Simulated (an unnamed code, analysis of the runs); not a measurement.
# linear Pd-F chain: one bond drawn out, part 4 of 5

Wanted: the passage from contact to tunnelling in a linear Pd-F chain.

unnamed code; DFT PBE, plane waves, PAW; relaxation of a chain's period (the session's first sound run).

So far, conductance of the junction (G₀): step 4 (transmission between the leads, stretch of the bond -0.2 Å) 1.39; step 5 (stretch of the bond 0.3 Å) 1.22; step 7 (stretch of the bond 0.7 Å) 0.550; step 8 (stretch of the bond 1.2 Å) 0.131.

### 9. Transmission between the leads, stretch of the bond 1.8 Å

Level of this step: DFT PBE, plane waves, PAW; transmission of a junction in a chain (unnamed code).

The bond is now opened by 1.8 Å, the other bonds kept.

The cell differs from the one that the last finished run ended in (c 33.276 → 33.876 Å).

Contents of input.yaml:

```yaml
crystal:
  lattice:
    - [7.5, 0.0, 0.0]
    - [0.0, 7.5, 0.0]
    - [0.0, 0.0, 33.8760527331]
  atoms:
    - { symbol: Pd, position: [0.5, 0.5, 0.0], spin: 0.58 }
    - { symbol: F, position: [0.5, 0.5, 0.05917907], spin: 0.12 }
    - { symbol: Pd, position: [0.5, 0.5, 0.11835814], spin: 0.58 }
    - { symbol: F, position: [0.5, 0.5, 0.17753721], spin: 0.12 }
    - { symbol: Pd, position: [0.5, 0.5, 0.23671628], spin: 0.58 }
    - { symbol: F, position: [0.5, 0.5, 0.29589535], spin: 0.12 }
    - { symbol: Pd, position: [0.5, 0.5, 0.35507442], spin: 0.58 }
    - { symbol: F, position: [0.5, 0.5, 0.41425349], spin: 0.12 }
    - { symbol: Pd, position: [0.5, 0.5, 0.52656744], spin: 0.58 }
    - { symbol: F, position: [0.5, 0.5, 0.58574651], spin: 0.12 }
    - { symbol: Pd, position: [0.5, 0.5, 0.64492558], spin: 0.58 }
    - { symbol: F, position: [0.5, 0.5, 0.70410465], spin: 0.12 }
    - { symbol: Pd, position: [0.5, 0.5, 0.76328372], spin: 0.58 }
    - { symbol: F, position: [0.5, 0.5, 0.82246279], spin: 0.12 }
    - { symbol: Pd, position: [0.5, 0.5, 0.88164186], spin: 0.58 }
    - { symbol: F, position: [0.5, 0.5, 0.94082093], spin: 0.12 }
magnetization:
  spin_polarized: true
kpoints:
  mp_grid: { grid: [1, 1, 4] }
scf:
  occupations: { method: fermi_dirac, width: 0.05 }
hamiltonian:
  xc: pbe
output:
  transmission:
    e_range: [-2, 2]
    de: 0.035
    kmesh: [1, 1]
    reduced_basis: true
    leads: [[14, 0]]
  dos: { projected: true, e_range: [-4, 3] }
  write_potential: true
  write_density: true
  volumetric_format: npy
  elf: true
```

Started as:

```sh
> dft run input.yaml --threads 4 --pin off --max-ram 8192MiB --backend cpu --events-out ev --progress --plain --runs-dir out
```

Numbers of over 12 decimals in the logs are rounded to 6 here.

Log:

```text
[...]
Crystal: 16 atoms, lattice volume = 1905.528 Å³
Basis set: ecut = 420 eV, 37265 PW (Γ)
Bands: 124, of which v1, the nominal top of the filled ones, is band 100 counted from 1 (99 counted from 0)
Symmetry: 8 space group operations
[...]
k-points: 3 of 4 (time reversal used)
[...]
Starting moments: Σ|m| = 5.6 μB on 16 of 16 sites
[...]
filled         : 17.8 meV under the level at which it is neutral
    channels       : 0.000000e0 up, 3.000000e0 down
[...]
slowest decay  : 0.2793 /Å at (0.0000, 0.0000)
  junction   : crystal 0 to crystal 0, 1.70 to 31.57 Å
    transmission   : 0.000000e0 up, 4.122151e-2 down
[...]
conductance    : 2.6608e12 S/m² at 300 K (2.6616e12 on every other energy)
[...]
resistance     : 3.7097e-1 Ω µm² beyond half of each lead's own
[key lines of the parts left out:]
SCF converged after 78 iterations
Magnetization: 7.9787 μB (103.9894 up, 96.0106 down)
Free energy (F): -62227.774542 eV
Fermi energy:    -3.416504 eV
```

Elapsed: 6.8 min, on 4 threads of Arm Neoverse V2, shared host; peak memory 5.2 GiB.

The conductance is 0.0193 G₀, with 0 spin-up and 3 spin-down channels open in the lead. The conductance is 0.15 times that of the last run that gave one. The lead's Hamiltonian steps by 32.6 meV, which the program calls too much for a lead. The largest term of the program's error estimate is 12 %.

### 10. Conductance and thermopower from T(E)

This step: Landauer integrals over the computed T(E), interpolated linearly between its energies (analysis of the runs above).

Numbers from this step:

| Quantity | Value |
| --- | --- |
| conductance at 300 K, interpolated from T(E) | 0.01919 G₀ |
| thermopower at 300 K | 7.444 μV/K |
| Lorenz number over L0 | 0.8200 |

T(E) held rigid; rough near sharp steps of T(E). Table of conductance at 300 K by shift of the leads' level:

```
shift of the leads' level (eV)  conductance at 300 K (G₀)
                        -1.450                     4.3e-4
                        -1.350                    0.00121
                        -1.250                    0.00599
                        -1.100                     0.0143
                        -1.000                     0.0205
                        -0.900                     0.0310
                        -0.800                     0.0402
                        -0.650                     0.0384
                        -0.550                     0.0509
                        -0.450                     0.0563
                        -0.350                     0.0268
                        -0.200                     0.0174
                        -0.100                     0.0177
                         0.000                     0.0192
                         0.100                     0.0110
                         0.250                    0.00507
                         0.350                    0.00820
                         0.450                    0.00101
```

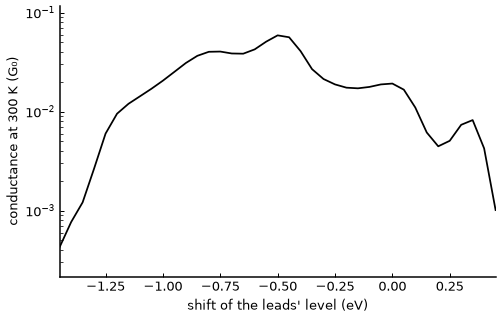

Conductance at 300 K against shift of the leads' level.

T(E) held rigid; rough near sharp steps of T(E). The thermopower at 300 K by shift of the leads' level:

```
shift of the leads' level (eV)  thermopower at 300 K (μV/K)
                        -1.450                         -119
                        -1.300                         -130
                        -1.150                        -28.8
                        -1.000                        -29.0
                        -0.850                        -18.6
                        -0.700                         3.91
                        -0.550                        -23.8
                        -0.450                         23.9
                        -0.300                         26.6
                        -0.150                        -1.18
                         0.000                         7.44
                         0.150                         75.9
                         0.300                        -36.5
                         0.450                          270
```

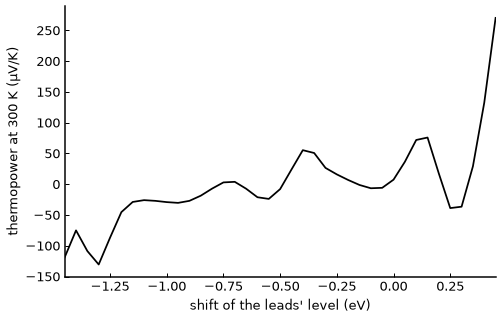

Thermopower at 300 K, plotted against shift of the leads' level.

The two levels move by half the bias each and T(E) is held rigid. Current from the zero-bias T(E) against bias:

```
bias (V)  current from the zero-bias T(E) (μA)
   0.000                                     0
   0.100                                 0.145
   0.200                                 0.270
   0.300                                 0.369
   0.400                                 0.456
   0.500                                 0.543
   0.600                                 0.644
   0.700                                 0.767
   0.800                                 0.920
   0.900                                  1.12
   1.000                                  1.35
   1.100                                  1.56
   1.200                                  1.74
   1.300                                  1.90
   1.400                                  2.05
   1.500                                  2.20
   1.600                                  2.36
   1.700                                  2.51
   1.800                                  2.64
   1.900                                  2.75
   2.000                                  2.84
```

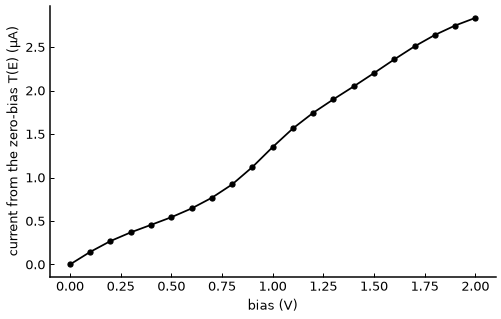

Current from the zero-bias T(E), plotted against bias.

The thermopower is 7.44 μV/K. The Lorenz ratio is 0.82, where the Wiedemann-Franz law gives 1. Moving the level by up to 0.1 eV either way gives -6.5 to 72 μV/K.

### 11. Transmission between the leads, stretch of the bond 2.5 Å

This step: DFT PBE, plane waves, PAW; transmission of a junction in a chain (unnamed code).

The bond is now opened by 2.5 Å, the other bonds kept.

The cell differs from the one that the last finished run ended in (c 33.876 → 34.576 Å).

Contents of input.yaml:

```yaml
crystal:
  lattice:
    - [7.5, 0.0, 0.0]
    - [0.0, 7.5, 0.0]
    - [0.0, 0.0, 34.5760527331]
  atoms:
    - { symbol: Pd, position: [0.5, 0.5, 0.0], spin: 0.58 }
    - { symbol: F, position: [0.5, 0.5, 0.057980976], spin: 0.12 }
    - { symbol: Pd, position: [0.5, 0.5, 0.115961953], spin: 0.58 }
    - { symbol: F, position: [0.5, 0.5, 0.173942929], spin: 0.12 }
    - { symbol: Pd, position: [0.5, 0.5, 0.231923905], spin: 0.58 }
    - { symbol: F, position: [0.5, 0.5, 0.289904882], spin: 0.12 }
    - { symbol: Pd, position: [0.5, 0.5, 0.347885858], spin: 0.58 }
    - { symbol: F, position: [0.5, 0.5, 0.405866834], spin: 0.12 }
    - { symbol: Pd, position: [0.5, 0.5, 0.536152189], spin: 0.58 }
    - { symbol: F, position: [0.5, 0.5, 0.594133166], spin: 0.12 }
    - { symbol: Pd, position: [0.5, 0.5, 0.652114142], spin: 0.58 }
    - { symbol: F, position: [0.5, 0.5, 0.710095118], spin: 0.12 }
    - { symbol: Pd, position: [0.5, 0.5, 0.768076095], spin: 0.58 }
    - { symbol: F, position: [0.5, 0.5, 0.826057071], spin: 0.12 }
    - { symbol: Pd, position: [0.5, 0.5, 0.884038047], spin: 0.58 }
    - { symbol: F, position: [0.5, 0.5, 0.942019024], spin: 0.12 }
magnetization:
  spin_polarized: true
kpoints:
  mp_grid: { grid: [1, 1, 4] }
scf:
  occupations: { method: fermi_dirac, width: 0.05 }
hamiltonian:
  xc: pbe
output:
  transmission:
    e_range: [-2, 2]
    de: 0.035
    kmesh: [1, 1]
    reduced_basis: true
    leads: [[14, 0]]
  dos: { projected: true, e_range: [-4, 3] }
  write_potential: true
  write_density: true
  volumetric_format: npy
```

Log:

```text
[...]
Crystal: 16 atoms, lattice volume = 1944.903 Å³
Basis set: ecut = 420 eV, 38051 PW (Γ)
Bands: 124, of which v1, the nominal top of the filled ones, is band 100 counted from 1 (99 counted from 0)
Symmetry: 8 space group operations
[...]
k-points: 3 of 4 (time reversal used)
[...]
Starting moments: Σ|m| = 5.6 μB on 16 of 16 sites
[...]
filled         : 18.1 meV under the level at which it is neutral
    channels       : 0.000000e0 up, 3.000000e0 down
[...]
slowest decay  : 0.2793 /Å at (0.0000, 0.0000)
  junction   : crystal 0 to crystal 0, 1.70 to 32.27 Å
    transmission   : 0.000000e0 up, 4.359598e-3 down
[...]
conductance    : 2.8184e11 S/m² at 300 K (2.8206e11 on every other energy)
[...]
resistance     : 3.5433e0 Ω µm² beyond half of each lead's own
[key lines of the parts left out:]
SCF converged after 79 iterations
Magnetization: 7.9785 μB (103.9893 up, 96.0107 down)
Free energy (F): -62227.681651 eV
Fermi energy:    -3.463657 eV
```

Run time: 8.6 min. Hardware: 4 threads; peak memory 5.3 GiB; 32 min of CPU time.

The conductance is 0.00205 G₀, with 0 spin-up and 3 spin-down channels open in the lead. The conductance is 0.11 times that of the last run that gave one. The lead's Hamiltonian steps by 32.2 meV, which the program calls too much for a lead. The largest term of the program's error estimate is 12 %.

### 12. The open system, stretch of the bond 3.3 Å

The bond is now opened by 3.3 Å, the other bonds kept.

The cell differs from the one that the last finished run ended in (c 34.576 → 35.376 Å).

input.yaml, the sections that differ from step 11:

```yaml
crystal:
  lattice:
    - [7.5, 0.0, 0.0]
    - [0.0, 7.5, 0.0]
    - [0.0, 0.0, 35.3760527331]
  atoms:
    - { symbol: Pd, position: [0.5, 0.5, 0.0], spin: 0.58 }
    - { symbol: F, position: [0.5, 0.5, 0.056669785], spin: 0.12 }
    - { symbol: Pd, position: [0.5, 0.5, 0.11333957], spin: 0.58 }
    - { symbol: F, position: [0.5, 0.5, 0.170009354], spin: 0.12 }
    - { symbol: Pd, position: [0.5, 0.5, 0.226679139], spin: 0.58 }
    - { symbol: F, position: [0.5, 0.5, 0.283348924], spin: 0.12 }
    - { symbol: Pd, position: [0.5, 0.5, 0.340018709], spin: 0.58 }
    - { symbol: F, position: [0.5, 0.5, 0.396688494], spin: 0.12 }
    - { symbol: Pd, position: [0.5, 0.5, 0.546641722], spin: 0.58 }
    - { symbol: F, position: [0.5, 0.5, 0.603311506], spin: 0.12 }
    - { symbol: Pd, position: [0.5, 0.5, 0.659981291], spin: 0.58 }
    - { symbol: F, position: [0.5, 0.5, 0.716651076], spin: 0.12 }
    - { symbol: Pd, position: [0.5, 0.5, 0.773320861], spin: 0.58 }
    - { symbol: F, position: [0.5, 0.5, 0.829990646], spin: 0.12 }
    - { symbol: Pd, position: [0.5, 0.5, 0.88666043], spin: 0.58 }
    - { symbol: F, position: [0.5, 0.5, 0.943330215], spin: 0.12 }
# magnetization, kpoints, scf, hamiltonian, output: as in step 11
```

Log:

```text
[...]
Crystal: 16 atoms, lattice volume = 1989.903 Å³
Basis set: ecut = 420 eV, 38959 PW (Γ)
Bands: 124, of which v1, the nominal top of the filled ones, is band 100 counted from 1 (99 counted from 0)
Symmetry: 8 space group operations
[...]
k-points: 3 of 4 (time reversal used)
[...]
Starting moments: Σ|m| = 5.6 μB on 16 of 16 sites
[...]
filled         : 19.3 meV under the level at which it is neutral
    channels       : 0.000000e0 up, 3.000000e0 down
[...]
slowest decay  : 0.2776 /Å at (0.0000, 0.0000)
  junction   : crystal 0 to crystal 0, 2.31 to 33.68 Å
    transmission   : 0.000000e0 up, 3.408512e-4 down
[...]
conductance    : 2.2074e10 S/m² at 300 K (2.2112e10 on every other energy)
[...]
resistance     : 4.5298e1 Ω µm² beyond half of each lead's own
[key lines of the parts left out:]
SCF converged after 89 iterations
Magnetization: 7.9784 μB (103.9892 up, 96.0108 down)
Free energy (F): -62227.624987 eV
Fermi energy:    -3.515342 eV
```

Wall time 4.9 min (4 threads); peak memory 4.3 GiB; 17 min of CPU time.

The conductance is 1.6e-4 G₀, with 0 spin-up and 3 spin-down channels open in the lead. The conductance is 0.078 times that of the last run that gave one. The lead's Hamiltonian steps by 31.8 meV, which the program calls too much for a lead. The largest term of the program's error estimate is 12 %.

### 13. The open system, stretch of the bond 4.2 Å

The bond is now opened by 4.2 Å, the other bonds kept.

The cell differs from the one that the last finished run ended in (c 35.376 → 36.276 Å).

input.yaml, the sections that differ from step 12:

```yaml
crystal:
  lattice:
    - [7.5, 0.0, 0.0]
    - [0.0, 7.5, 0.0]
    - [0.0, 0.0, 36.2760527331]
  atoms:
    - { symbol: Pd, position: [0.5, 0.5, 0.0], spin: 0.58 }
    - { symbol: F, position: [0.5, 0.5, 0.055263821], spin: 0.12 }
    - { symbol: Pd, position: [0.5, 0.5, 0.110527643], spin: 0.58 }
    - { symbol: F, position: [0.5, 0.5, 0.165791464], spin: 0.12 }
    - { symbol: Pd, position: [0.5, 0.5, 0.221055285], spin: 0.58 }
    - { symbol: F, position: [0.5, 0.5, 0.276319107], spin: 0.12 }
    - { symbol: Pd, position: [0.5, 0.5, 0.331582928], spin: 0.58 }
    - { symbol: F, position: [0.5, 0.5, 0.386846749], spin: 0.12 }
    - { symbol: Pd, position: [0.5, 0.5, 0.55788943], spin: 0.58 }
    - { symbol: F, position: [0.5, 0.5, 0.613153251], spin: 0.12 }
    - { symbol: Pd, position: [0.5, 0.5, 0.668417072], spin: 0.58 }
    - { symbol: F, position: [0.5, 0.5, 0.723680893], spin: 0.12 }
    - { symbol: Pd, position: [0.5, 0.5, 0.778944715], spin: 0.58 }
    - { symbol: F, position: [0.5, 0.5, 0.834208536], spin: 0.12 }
    - { symbol: Pd, position: [0.5, 0.5, 0.889472357], spin: 0.58 }
    - { symbol: F, position: [0.5, 0.5, 0.944736179], spin: 0.12 }
# magnetization, kpoints, scf, hamiltonian, output: as in step 12
```

Log:

```text
[...]
Crystal: 16 atoms, lattice volume = 2040.528 Å³
Basis set: ecut = 420 eV, 39985 PW (Γ)
Bands: 124, of which v1, the nominal top of the filled ones, is band 100 counted from 1 (99 counted from 0)
Symmetry: 8 space group operations
[...]
k-points: 3 of 4 (time reversal used)
[...]
Starting moments: Σ|m| = 5.6 μB on 16 of 16 sites
[...]
filled         : 18.1 meV under the level at which it is neutral
    channels       : 0.000000e0 up, 3.000000e0 down
[...]
slowest decay  : 0.2793 /Å at (0.0000, 0.0000)
  junction   : crystal 0 to crystal 0, 1.70 to 33.97 Å
    transmission   : 0.000000e0 up, 1.961522e-5 down
[...]
conductance    : 1.2686e9 S/m² at 300 K (1.2710e9 on every other energy)
[...]
resistance     : 7.8829e2 Ω µm² beyond half of each lead's own
[key lines of the parts left out:]
SCF converged after 59 iterations
Magnetization: 7.9783 μB (103.9891 up, 96.0109 down)
Free energy (F): -62227.589160 eV
Fermi energy:    -3.570639 eV
```

Wall time 8.8 min (4 threads); peak memory 5.5 GiB.

The conductance is 9.2e-6 G₀, with 0 spin-up and 3 spin-down channels open in the lead. The conductance is 0.057 times that of the last run that gave one. The lead's Hamiltonian steps by 31.4 meV, which the program calls too much for a lead. The largest term of the program's error estimate is 11 %.

### 14. Comparing the runs

Times are for 4 threads of Arm Neoverse V2, shared host. The series side by side:

```
no.  stretch of the bond (Å)  conductance at 300 K (G₀)     time  memory (GiB)
  1                     -0.2                      1.388  1.9 min           4.0
  2                      0.3                      1.223  2.1 min           4.0
  3                      0.7                     0.5496  2.3 min           4.1
  4                      1.2                     0.1305   11 min           5.1
  5                      1.8                    0.01932  6.8 min           5.2
  6                      2.5                   0.002046  8.6 min           5.3
  7                      3.3                    1.60e-4  4.9 min           4.3
  8                      4.2                    9.21e-6  8.8 min           5.5
```

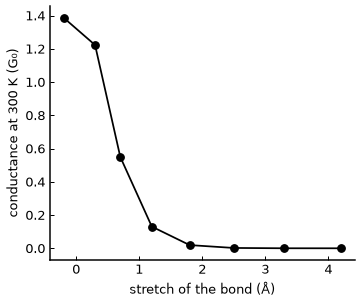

The series as plots.

The runs together, line spin up. Transmission, spin up against energy, zero at the Fermi level:

```
energy (eV)  -0.2   0.3    1.2     1.8     3.3     4.2
     -2.000     0     0      0       0       0       0
     -1.510     0     0      0       0       0       0
     -0.985  2.80  2.50  0.282  0.0424  3.8e-4  2.3e-5
     -0.775  2.88  2.70  0.458  0.0793  7.6e-4  4.6e-5
     -0.670  2.90  2.75  0.382  0.0599  5.4e-4  3.1e-5
     -0.635  2.89  2.75  0.381  0.0579  4.9e-4  2.8e-5
     -0.495  2.84  2.64  0.657  0.0973  6.2e-4  3.2e-5
     -0.005     0     0      0       0       0       0
      0.485     0     0      0       0       0       0
      1.010     0     0      0       0       0       0
      1.500     0     0      0       0       0       0
```

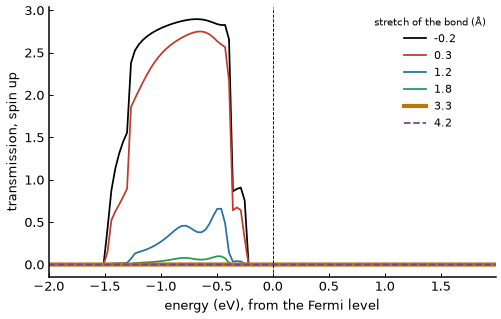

Transmission, spin up against energy.

### 15. Fit

This step: exponential fit of the tunnelling conductance (analysis of the runs above).

A straight line through the logarithm tests for exponential decay.

Table of conductance of the junction by stretch of one bond:

```
stretch of one bond (Å)  conductance of the junction (G₀)
                  1.800                            0.0193
                  2.500                           0.00205
                  3.300                            1.6e-4
                  4.200                            9.2e-6
```

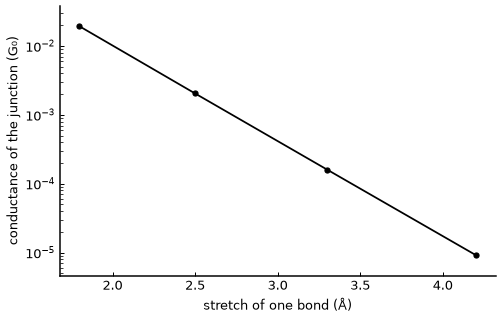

Conductance of the junction, plotted against stretch of one bond.

Least-squares line through the logarithm of the conductance of the junction (ln values against stretch of one bond). The fit:

```
 slope  intercept  r.m.s. residual  points
-3.186      1.781         0.006513       4
```

By hand, from the two widest gaps: β = ln(1.6e-4 / 9.2e-6) / 0.9 Å = 3.17 per Å. With G ∝ exp(−2κd), κ = 1.587 Å⁻¹, and a flat barrier of ħ²κ²/2m = 3.81 eV·Å² × κ² = 9.59 eV would give it.

[end of part 4 of 5]

[Logs are printed without paths, hosts, clocks, repeated set-up lines and the standing remarks that a program may print on its own settings, such as how far it seeks lower states.]

[Hosts, paths, dates, database ids (printed as entryN), source tags and the programs' standing remarks are cut or masked in the printed files.]
